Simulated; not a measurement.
**AlAu in the L11 ordering: electron–phonon coupling and resistivity**

Wanted: the electron–phonon coupling λ, α²F(ω) and the phonon-limited resistivity of AlAu in the L11 ordering, on meshes from cheap to dear.

Calculated with an electronic-structure code; DFT PBE, scalar-relativistic, plane waves, PAW, in the first sound run; inputs show where later runs differ.

The structure was built from a prototype and need not be the compound's stable phase.

**1. The starting structure**

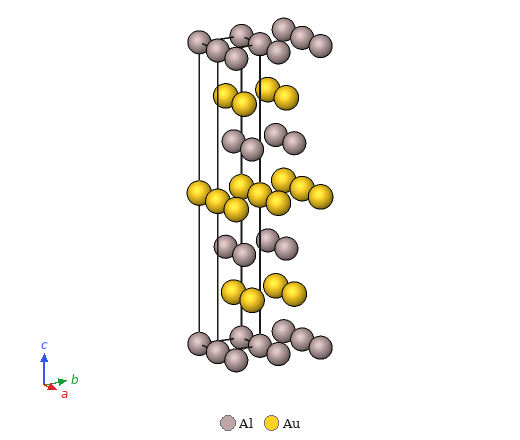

The cell as given, slightly off an axis (aluminium light grey, gold yellow). 2×2×1 cells are drawn. This picture shows the conventional cell, with its axes. Some periodic images of atoms are drawn too.

**2. Relaxation**

Lattice constant and positions set the bands and the force constants, so the cell is relaxed first.

File input.yaml:

```yaml
crystal:
  lattice:
    - [4.06506, 2.03253, 2.03253]
    - [2.03253, 4.06506, 2.03253]
    - [2.03253, 2.03253, 4.06506]
  atoms:
    - { symbol: Al, position: [0.0, 0.0, 0.0] }
    - { symbol: Au, position: [0.5, 0.5, 0.5] }
kpoints:
  mp_grid: { grid: [12, 12, 12] }
hamiltonian:
  xc: pbe
scf:
  occupations: { method: gaussian, width: 0.1 }
output:
  forces: true
  stress: true
  eigenvalues: true
relax:
  adjacent_minimum: "off"
  f_tol: 0.005
  max_steps: 80
  cell: { stress_tol: 0.05 }
```

Launch:

```bash
dft run input.yaml --threads 4 --pin off --max-ram 8192MiB --backend cpu --events-out ev --progress --plain --runs-dir out
```

Numbers of over 12 decimals in the logs are rounded to 6 here.

What it wrote:

```text
basis.fft_grid_basis auto: the FFT boxes are laid along the combinations [[1, 0, -1], [0, 1, -1], [0, 0, 1]] of the cell's own vectors, 2.874, 2.874 and 4.979 Å long. The dense box has 20×20×36 points. Along the cell's own vectors, as sized, it would have 36×36×36, 3.24 times as many. Of the 12 symmetry operations that the crystal satisfies within crystal.symmetry.tolerance (time reversal apart; of a slab, those that [...]
Engine: dft, aarch64-unknown-linux-gnu
Pseudopotentials: kind: paw
Pseudopotential: Al, paw, valence charge 3, recommended cutoff 420 eV (normal), Al.paw
Pseudopotential: Au, paw, valence charge 19, recommended cutoff 420 eV (normal), Au.paw
Functional definition: PBE
  parameter kappa = 0.804
  parameter beta = 0.066725
  exchange = pbe_x(kappa = kappa, mu = beta*pi^2/3)
  correlation = pbe_c(beta = beta)
Crystal: 2 atoms, lattice volume = 33.587 Å³
Basis set: ecut = 420 eV, 663 PW (Γ), FFT grids on a1−a3, a2−a3, a3, exchange–correlation on 40×40×72 points (8 copies of the dense FFT grid, shifted against one another)
Bands: 15, of which v1, the nominal top of the filled ones, is band 11 counted from 1 (10 counted from 0)
Symmetry: 12 space group operations
Space group: R-3m (ITA 166), of the structure as read, at distance tolerance 3.2e-5 Å
k-points: 189 of 1728
Non-local potential: Al, projectors of the file, l = 0: 2, l = 1: 2, l = 2: 1
Non-local potential: Au, projectors of the file, l = 0: 3, l = 1: 2, l = 2: 2, l = 3: 1
PAW form: soft (Blöchl's): semilocal exchange-correlation on the pseudo side does not see the compensation charge
PAW one-centre angular grid: Al, 110 points (default); XC on 64 Gauss nodes
PAW one-centre angular grid: Au, 590 points (default); XC on 64 Gauss nodes
Initial density: superposition of atomic densities (neutral atoms: chi_scale 0, normalization atom), corrected by the library's trained network
Initial wavefunctions: pseudopotential atomic-orbital guess
Functional: x = pbe(κ = 0.804, μ = 0.219515), c = pbe(β = 0.066725)
SCF iter   1: F=—  HF=-13687.153397 eV  |F-HF|=—  |Δ(HF+E_count)|=         —  Δρ=2.31e-3  dr2=1.46e-3  ethr=1.77e-3  ⟨swp⟩=4.5  Hψ=13242  notcnv=0
preconditioner: auto → none  [metal: Δε(μ)=0.035 eV  Ē_g=10.015 eV  σ=0.100 eV  W_gap=0.20  n_scr=2 (ndim 8)  ℏωp=24.0 eV  f_vac=0.000  D(μ)=0.84/eV (n_scr^D=2)  sad-step TF]
SCF iter   2: F=—  HF=-13687.153826 eV  |F-HF|=—  |Δ(HF+E_count)|=   4.28e-4  Δρ=1.28e-3  dr2=4.63e-4  ethr=6.64e-6  ⟨swp⟩=2.3  Hψ=5375  notcnv=0
SCF iter   3: F=—  HF=-13687.153815 eV  |F-HF|=—  |Δ(HF+E_count)|=   1.08e-5  Δρ=1.25e-4  dr2=9.25e-6  ethr=2.10e-6  ⟨swp⟩=2.6  Hψ=4055  notcnv=0
SCF iter   4: F=—  HF=-13687.153802 eV  |F-HF|=—  |Δ(HF+E_count)|=   1.34e-5  Δρ=2.34e-5  dr2=2.40e-7  ethr=4.20e-8  ⟨swp⟩=2.3  Hψ=3883  notcnv=0
iter 5 did not close the SCF: its close was put off for the readings that it lacked (scf_convergence_deferred on its scf_iter line)
SCF iter   5: F=-13687.153802 eV  HF=-13687.153802 eV  |F-HF|=3.77e-9  |Δ(HF+E_count)|=   3.77e-8  Δρ=9.19e-6  dr2=1.87e-8  ethr=1.09e-9  ⟨swp⟩=2.3  Hψ=4468  notcnv=0
SCF iter   6: F=-13687.153802 eV  HF=-13687.153802 eV  |F-HF|=5.82e-11  |Δ(HF+E_count)|=   3.03e-9  Δρ=8.30e-7  dr2=1.44e-10  ethr=8.48e-11  ⟨swp⟩=1.7  Hψ=9353  notcnv=0
SCF 1 converged in 6 iterations: F = -13687.153802 eV  dr2 = 1.44e-10
  greatest PAW one-centre occupation: 1.000 electrons in one spin orbital (limit 2), on the Au atom at site 1 (counted from 0), in its partial waves of l = 0
relax step   1: F+E_penalty+E_count = -13687.15380157 eV  Δ(F+E_penalty+E_count) = +0.000e0 eV  max|allowed force component| = 2.083e-28 eV/Å  Δτ_max = 0.0000 Å  P = +1.352 GPa  Ω = 33.587 Å³  (6 SCF iters, dr2 threshold 1.00e-7 eV, accepted)
Crystal: 2 atoms, lattice volume = 34.162 Å³
Basis set: ecut = 420 eV, 651 PW (Γ), FFT grids on a1−a3, a2−a3, a3, exchange–correlation on 40×40×72 points (8 copies of the dense FFT grid, shifted against one another)
Initial density: handed on by an earlier stage of this run
Initial wavefunctions: those handed on with the density
iter 1 solved again at ethr=1.14e-4 eV; its pass at ethr=3.10e-3 eV (dr2=2.52e-2 eV) is discarded
SCF iter   1: F=—  HF=-13687.311213 eV  |F-HF|=—  |Δ(HF+E_count)|=         —  Δρ=7.69e-3  dr2=2.52e-2  ethr=1.14e-4  ⟨swp⟩=1.0  Hψ=19557  notcnv=0
preconditioner: auto → none  [metal: Δε(μ)=0.053 eV  Ē_g=9.989 eV  σ=0.100 eV  W_gap=0.28  n_scr=8 (ndim 8)  ℏωp=23.8 eV  f_vac=0.000  D(μ)=0.37/eV (n_scr^D=0)]
SCF iter   2: F=—  HF=-13687.305119 eV  |F-HF|=—  |Δ(HF+E_count)|=   6.09e-3  Δρ=3.06e-3  dr2=1.53e-3  ethr=1.14e-4  ⟨swp⟩=1.9  Hψ=3216  notcnv=0
SCF iter   3: F=—  HF=-13687.305324 eV  |F-HF|=—  |Δ(HF+E_count)|=   2.05e-4  Δρ=1.01e-3  dr2=1.46e-4  ethr=6.95e-6  ⟨swp⟩=1.0  Hψ=2855  notcnv=0
SCF iter   4: F=—  HF=-13687.305348 eV  |F-HF|=—  |Δ(HF+E_count)|=   2.40e-5  Δρ=3.86e-5  dr2=2.79e-7  ethr=6.63e-7  ⟨swp⟩=1.0  Hψ=2871  notcnv=0
iter 5 did not close the SCF: its close was put off for the readings that it lacked (scf_convergence_deferred on its scf_iter line)
SCF iter   5: F=-13687.305348 eV  HF=-13687.305348 eV  |F-HF|=2.59e-8  |Δ(HF+E_count)|=   1.39e-7  Δρ=1.16e-5  dr2=3.66e-8  ethr=1.27e-9  ⟨swp⟩=2.0  Hψ=4738  notcnv=0
SCF iter   6: F=-13687.305348 eV  HF=-13687.305348 eV  |F-HF|=7.28e-12  |Δ(HF+E_count)|=   7.81e-9  Δρ=1.65e-6  dr2=3.65e-10  ethr=1.66e-10  ⟨swp⟩=2.1  Hψ=9400  notcnv=0
SCF 2 converged in 6 iterations: F = -13687.305348 eV  dr2 = 3.65e-10
relax step   2: F+E_penalty+E_count = -13687.30534781 eV  Δ(F+E_penalty+E_count) = -1.515e-1 eV  max|allowed force component| = 3.418e-29 eV/Å  Δτ_max = 0.0000 Å  P = -1.524 GPa  Ω = 34.162 Å³  energy of the carried Pulay correction = -2.034e-4 eV  (6 SCF iters, dr2 threshold 2.00e-7 eV, accepted)
Crystal: 2 atoms, lattice volume = 33.033 Å³
Basis set: ecut = 420 eV, 633 PW (Γ), FFT grids on a1−a3, a2−a3, a3, exchange–correlation on 40×40×72 points (8 copies of the dense FFT grid, shifted against one another)
iter 1 solved again at ethr=7.41e-5 eV; its pass at ethr=3.10e-3 eV (dr2=1.63e-2 eV) is discarded
SCF iter   1: F=—  HF=-13687.377429 eV  |F-HF|=—  |Δ(HF+E_count)|=         —  Δρ=6.63e-3  dr2=1.55e-2  ethr=7.41e-5  ⟨swp⟩=1.0  Hψ=18017  notcnv=0
preconditioner: auto → none  [metal: Δε(μ)=0.029 eV  Ē_g=10.219 eV  σ=0.100 eV  W_gap=0.16  n_scr=8 (ndim 8)  ℏωp=24.2 eV  f_vac=0.000  D(μ)=0.47/eV (n_scr^D=2)]
SCF iter   2: F=—  HF=-13687.374038 eV  |F-HF|=—  |Δ(HF+E_count)|=   3.39e-3  Δρ=2.36e-3  dr2=8.34e-4  ethr=7.04e-5  ⟨swp⟩=2.7  Hψ=4127  notcnv=0
SCF iter   3: F=—  HF=-13687.373936 eV  |F-HF|=—  |Δ(HF+E_count)|=   1.02e-4  Δρ=7.45e-4  dr2=7.78e-5  ethr=3.79e-6  ⟨swp⟩=1.3  Hψ=3059  notcnv=0
SCF iter   4: F=—  HF=-13687.373941 eV  |F-HF|=—  |Δ(HF+E_count)|=   5.41e-6  Δρ=6.59e-5  dr2=7.06e-7  ethr=3.54e-7  ⟨swp⟩=2.4  Hψ=4801  notcnv=0
iter 5 did not close the SCF: its close was put off for the readings that it lacked (scf_convergence_deferred on its scf_iter line)
SCF iter   5: F=-13687.373941 eV  HF=-13687.373941 eV  |F-HF|=2.89e-9  |Δ(HF+E_count)|=   2.10e-7  Δρ=5.28e-6  dr2=7.15e-9  ethr=3.21e-9  ⟨swp⟩=2.6  Hψ=4331  notcnv=0
SCF iter   6: F=-13687.373941 eV  HF=-13687.373941 eV  |F-HF|=1.24e-10  |Δ(HF+E_count)|=  5.73e-10  Δρ=7.73e-7  dr2=2.55e-10  ethr=3.25e-11  ⟨swp⟩=1.8  Hψ=8657  notcnv=0
SCF 3 converged in 6 iterations: F = -13687.373941 eV  dr2 = 2.55e-10
relax step   3: F+E_penalty+E_count = -13687.37394131 eV  Δ(F+E_penalty+E_count) = -6.859e-2 eV  max|allowed force component| = 4.234e-29 eV/Å  Δτ_max = 0.0000 Å  P = +3.225 GPa  Ω = 33.033 Å³  energy of the carried Pulay correction = +2.935e-4 eV  (6 SCF iters, dr2 threshold 2.00e-7 eV, accepted)
[...]
relax step   4: F+E_penalty+E_count = -13687.41707324 eV  Δ(F+E_penalty+E_count) = -4.313e-2 eV  max|allowed force component| = 1.352e-28 eV/Å  Δτ_max = 0.0000 Å  P = -1.084 GPa  Ω = 34.871 Å³  energy of the carried Pulay correction = -4.330e-4 eV  (6 SCF iters, dr2 threshold 2.00e-7 eV, accepted)
[...]
relax step   5: F+E_penalty+E_count = -13687.41954641 eV  Δ(F+E_penalty+E_count) = -2.473e-3 eV  max|allowed force component| = 4.713e-28 eV/Å  Δτ_max = 0.0000 Å  P = +0.443 GPa  Ω = 34.630 Å³  energy of the carried Pulay correction = -3.254e-4 eV  (5 SCF iters, dr2 threshold 2.00e-7 eV, accepted)
[...]
relax step   6: F+E_penalty+E_count = -13687.42004294 eV  Δ(F+E_penalty+E_count) = -4.965e-4 eV  max|allowed force component| = 1.020e-28 eV/Å  Δτ_max = 0.0000 Å  P = +0.011 GPa  Ω = 34.694 Å³  energy of the carried Pulay correction = -3.542e-4 eV  (4 SCF iters, dr2 threshold 2.00e-7 eV, accepted)
[...]
relax step   7: F+E_penalty+E_count = -13687.42004710 eV  Δ(F+E_penalty+E_count) = -4.164e-6 eV  max|allowed force component| = 5.385e-28 eV/Å  Δτ_max = 0.0000 Å  P = -0.010 GPa  Ω = 34.693 Å³  energy of the carried Pulay correction = -3.542e-4 eV  (4 SCF iters, dr2 threshold 7.38e-9 eV, accepted)
[...]
relax step   8: F+E_penalty+E_count = -13687.42324785 eV  Δ(F+E_penalty+E_count) = -3.201e-3 eV  max|allowed force component| = 4.713e-28 eV/Å  Δτ_max = 0.0000 Å  P = +0.123 GPa  Ω = 34.693 Å³  stress off target by 2.08e-1 GPa  SCF on the basis re-selected at this cell (its energy is not comparable with the rows above)  (7 SCF iters)
[...]
relax step   9: F+E_penalty+E_count = -13687.42336142 eV  Δ(F+E_penalty+E_count) = -1.136e-4 eV  max|allowed force component| = 7.573e-29 eV/Å  Δτ_max = 0.0000 Å  P = +0.039 GPa  Ω = 34.763 Å³  energy of the carried Pulay correction = -1.519e-5 eV  (5 SCF iters, dr2 threshold 1.09e-7 eV, accepted)
iter 1 solved again at ethr=6.50e-9 eV; its pass at ethr=3.10e-3 eV (dr2=1.43e-6 eV) is discarded
SCF iter   1: F=—  HF=-13687.423384 eV  |F-HF|=—  |Δ(HF+E_count)|=         —  Δρ=7.98e-6  dr2=6.40e-9  ethr=6.50e-9  ⟨swp⟩=3.7  Hψ=21918  notcnv=0
preconditioner: auto → Kerker (q_TF=auto, 2.528 Å⁻¹)  [metal: Δε(μ)=0.034 eV  Ē_g=9.995 eV  σ=0.100 eV  W_gap=0.19  n_scr=14 (ndim 8)  ℏωp=23.6 eV  f_vac=0.000  D(μ)=0.68/eV (n_scr^D=2)]
SCF iter   2: F=—  HF=-13687.423376 eV  |F-HF|=—  |Δ(HF+E_count)|=   7.72e-6  Δρ=4.33e-6  dr2=1.98e-9  ethr=2.91e-11  ⟨swp⟩=2.3  Hψ=4607  notcnv=0
SCF iter   3: F=—  HF=-13687.423376 eV  |F-HF|=—  |Δ(HF+E_count)|=   1.38e-9  Δρ=9.58e-7  dr2=3.12e-10  ethr=9.00e-12  ⟨swp⟩=1.9  Hψ=4068  notcnv=0
SCF iter   4: F=—  HF=-13687.423376 eV  |F-HF|=—  |Δ(HF+E_count)|=  2.55e-11  Δρ=2.88e-7  dr2=3.47e-11  ethr=1.42e-12  ⟨swp⟩=2.0  Hψ=4033  notcnv=0
SCF iter   5: F=-13687.423376 eV  HF=-13687.423376 eV  |F-HF|=5.46e-12  |Δ(HF+E_count)|=  1.82e-12  Δρ=7.02e-8  dr2=4.24e-12  ethr=1.00e-12  ⟨swp⟩=5.1  Hψ=11187  notcnv=0
SCF 10 converged in 5 iterations: F = -13687.423376 eV  dr2 = 4.24e-12
relax step  10: F+E_penalty+E_count = -13687.42337625 eV  Δ(F+E_penalty+E_count) = -1.483e-5 eV  max|allowed force component| = 8.099e-29 eV/Å  Δτ_max = 0.0000 Å  P = +0.038 GPa  Ω = 34.763 Å³  stress off target by 4.88e-2 GPa  SCF on the basis re-selected at this cell (its energy is not comparable with the rows above)  (5 SCF iters)
basis re-selected at this cell: Δ(F+E_penalty+E_count) = -1.483e-5 eV, ΔP = -0.001 GPa vs the last step (what re-selecting the basis moved, of the pressure what is left beyond the Pulay correction that the steps carried, after the strain that the cell walked since its last selection, with what the two solves' SCF thresholds leave and, on support functions, any second-order correction that the steps lacked; it is no m [...]
SCF converged after 5 iterations
Free energy (F): -13687.423376 eV
Harris-Foulkes:  -13687.423376 eV  (|F-HF|=5.46e-12)
Internal energy: -13687.419971 eV  (E = F + TS)
E sigma→0 (E₀):  -13687.421673 eV
Entropy (-TS):   -0.003406 eV (-1.703 meV/atom)
Fermi energy:    13.932849 eV
--- Per-component energies (eV) ---
  E_band       = -318.005785
  E_kinetic    = 627.329487
  E_local      = -2610.073237  (includes V_loc(G=0)·N_el)
  E_nonlocal   = 81.456818
  E_hartree    = 1126.194189
  E_xc         = -268.539651
  E_vxc        = -305.298610  (∫ρ·V_xc dr)
  E_paw        = -10172.743563  (= ΣΔE_a)
  E_vpaw       = -363.809962  (= ΣTr[D̂ρ^β])
  E_aug_tail   = 0.001416  (compensation charges beyond the density's cutoff)
  E_ewald      = -2471.045429
  E_smearing   = -0.003406  (= −TS)
  E_closure    = 0.000000  (closes the sum)
  Σ components = -13687.423376   (vs F -13687.423376, Δ=0.00e0)
--- Forces (eV/Å), atoms counted from 1 ---
  atom   1  Al    -0.00000000    -0.00000000     0.00000000
  atom   2  Au     0.00000000    -0.00000000    -0.00000000
  max |Σ_I F_I| component: 1.75e-28 eV/Å
--- Stress (GPa, compression-positive) ---
        0.037969      -0.010851      -0.010851
       -0.010851       0.037969      -0.010851
       -0.010851      -0.010851       0.037969
  P = ⅓ Tr σ = 0.0380 GPa (0.380 kbar)
--- Band table (eV; the first three rows and the last of 189) ---
  k-point 0: bands = [... 7 lower, 9.0383, 9.6099, 9.6099, 12.9465, 16.9176, 22.4105, 22.4105, 25.6694]
  k-point 1: bands = [... 7 lower, 9.1261, 9.4286, 9.5821, 13.2001, 17.0416, 21.3594, 22.1981, 24.4893]
  k-point 2: bands = [... 7 lower, 9.0731, 9.3418, 9.5416, 13.7409, 17.4555, 19.3261, 21.7929, 23.3216]
  k-point 188: bands = [... 7 lower, 9.0019, 9.0019, 9.7236, 9.7236, 22.4327, 23.3707, 23.3707, 23.9964]
--- Relaxed structure (8 steps of the walk, 8 accepted, 2 SCFs on fresh bases) ---
  F+E_penalty+E_count = -13687.42337625 eV   max|allowed force component| = 8.099e-29 eV/Å   (the final SCF, on the basis selected at the relaxed cell)
  cell:  # Å, volume = 34.7632 Å³
    - [3.808538, 1.572668, 1.572668]
    - [1.572668, 3.808538, 1.572668]
    - [1.572668, 1.572668, 3.808538]
  atoms:
    - { symbol: Al, position: [0, 0, 0] }
    - { symbol: Au, position: [0.5, 0.5, 0.500000] }
```

Run time: 11 s. Hardware: 4 threads of Arm Neoverse V2, shared host; peak memory 0.4 GiB.

The steps of the relaxation:

| step | energy less that of the first step (eV) | largest force component (eV/Å) | pressure (GPa) | volume (Å³) |
| --- | --- | --- | --- | --- |
| 1 | 0.0000 | 0.0000 | 1.35 | 33.59 |
| 2 | -0.1515 | 0.0000 | -1.52 | 34.16 |
| 3 | -0.2201 | 0.0000 | 3.23 | 33.03 |
| 4 | -0.2633 | 0.0000 | -1.08 | 34.87 |
| 5 | -0.2657 | 0.0000 | 0.44 | 34.63 |
| 6 | -0.2662 | 0.0000 | 0.01 | 34.69 |
| 7 | -0.2662 | 0.0000 | -0.01 | 34.69 |
| 8* | -0.2694 | 0.0000 | 0.12 | 34.69 |
| 9 | -0.2696 | 0.0000 | 0.04 | 34.76 |
| 10* | -0.2696 | 0.0000 | 0.04 | 34.76 |

Relaxation steps marked * repeat the geometry before them on a plane-wave basis chosen anew for their cell, so energy and pressure can jump there.

Forces are held to the 12 operations that the run works with; a distortion that breaks them can't arise in this run.

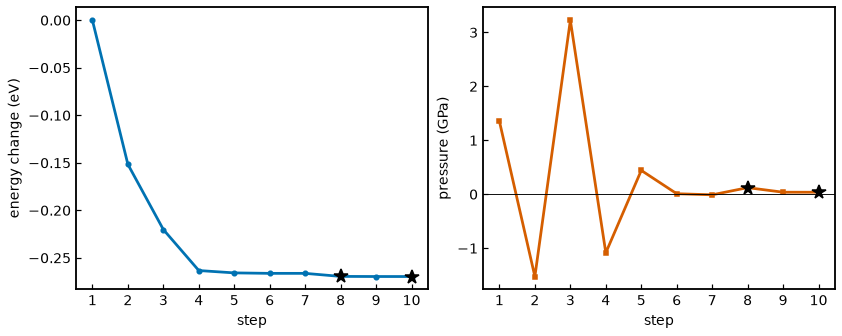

Energy and pressure along the relaxation. Stars mark steps on a basis chosen anew.

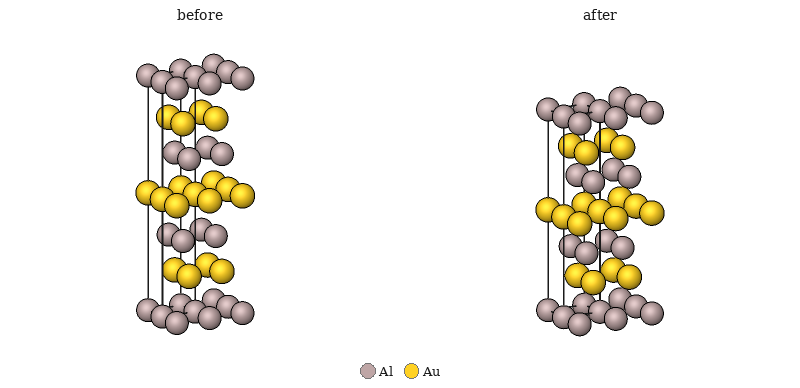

Before and after, at one scale.

```csv
cell as run,before,after,change
a (Å),4.979,4.410,-11.4 %
b (Å),4.979,4.410,-11.4 %
c (Å),4.979,4.410,-11.4 %
α (°),33.56,42.01,+25.2 %
β (°),33.56,42.01,+25.2 %
γ (°),33.56,42.01,+25.2 %
volume (Å³/atom),16.79,17.38,+3.5 %
```

Final coordinates:

```xyz
2
Lattice="3.8085 1.5727 1.5727 1.5727 3.8085 1.5727 1.5727 1.5727 3.8085" Properties=species:S:1:pos:R:3 pbc="T T T"
Al    0.0000    0.0000    0.0000
Au    3.4769    3.4769    3.4769
```

This step gave:

* pressure: 0.03797 GPa
* volume per atom: 17.38 Å³
* metallic on mesh: yes
* gap on the k-mesh: 0 eV

The largest force is now zero by symmetry and the largest stress component 0.038 GPa.

**3. Relaxing tightly for phonons**

No force is left; the cell is relaxed once more with another smearing and tight thresholds.

input.yaml, the sections that differ from step 2:

```yaml
crystal:
  lattice:
    - [3.8085384498, 1.5726681666, 1.5726681666]
    - [1.5726681666, 3.8085384498, 1.5726681666]
    - [1.5726681666, 1.5726681666, 3.8085384498]
  atoms:
    - { symbol: Al, position: [0.0, 0.0, 0.0] }
    - { symbol: Au, position: [0.5, 0.5, 0.5] }
scf:
  occupations: { method: methfessel_paxton, width: 0.2 }
relax:
  adjacent_minimum: "off"
  f_tol: 0.001
  max_steps: 60
  cell: { stress_tol: 0.01 }
# kpoints, hamiltonian, output: as in step 2
```

What it wrote:

```text
[the first part of the log is left out]
  E_hartree    = 1126.311303
  E_xc         = -268.535746
  E_vxc        = -305.293251  (∫ρ·V_xc dr)
  E_paw        = -10172.743780  (= ΣΔE_a)
  E_vpaw       = -363.811750  (= ΣTr[D̂ρ^β])
  E_aug_tail   = 0.001418  (compensation charges beyond the density's cutoff)
  E_ewald      = -2470.822915
  E_smearing   = 0.000903  (= −TS)
  E_closure    = -0.000000  (closes the sum)
  Σ components = -13687.421373   (vs F -13687.421373, Δ=0.00e0)
[...]
--- Stress (GPa, compression-positive) ---
       -0.000107      -0.000003      -0.000003
       -0.000003      -0.000107      -0.000003
       -0.000003      -0.000003      -0.000107
  P = ⅓ Tr σ = -0.0001 GPa (-0.001 kbar)
--- Band table (eV; the first three rows and the last of 189) ---
[...]
--- Relaxed structure (3 steps of the walk, 3 accepted, 1 SCFs on fresh bases) ---
[...]
cell:  # Å, volume = 34.7736 Å³
    - [3.808847, 1.572705, 1.572705]
    - [1.572705, 3.808847, 1.572705]
    - [1.572705, 1.572705, 3.808847]
  atoms:
    - { symbol: Al, position: [0, 0, 0] }
    - { symbol: Au, position: [0.500000, 0.500000, 0.5] }
```

Run time: 4.6 s. Hardware: 4 threads; peak memory 0.41 GiB.

Little changed from the start: no atom moved by 0.005 Å and no cell edge by 0.1 %.

Numbers from this step:

| Item | Value |
| --- | --- |
| pressure | -1.07e-4 GPa |
| volume per atom | 17.39 Å³ |

The largest force is now zero by symmetry and the largest stress component 1.1e-4 GPa, small enough for phonons.

[end of part 1 of 5]

[Logs are printed without paths, hosts, clocks, repeated set-up lines and the standing remarks that a program may print on its own settings, such as how far it seeks lower states.]

[Hosts, paths, dates, database ids (printed as entryN), source tags and the programs' standing remarks are cut or masked in the printed files.]
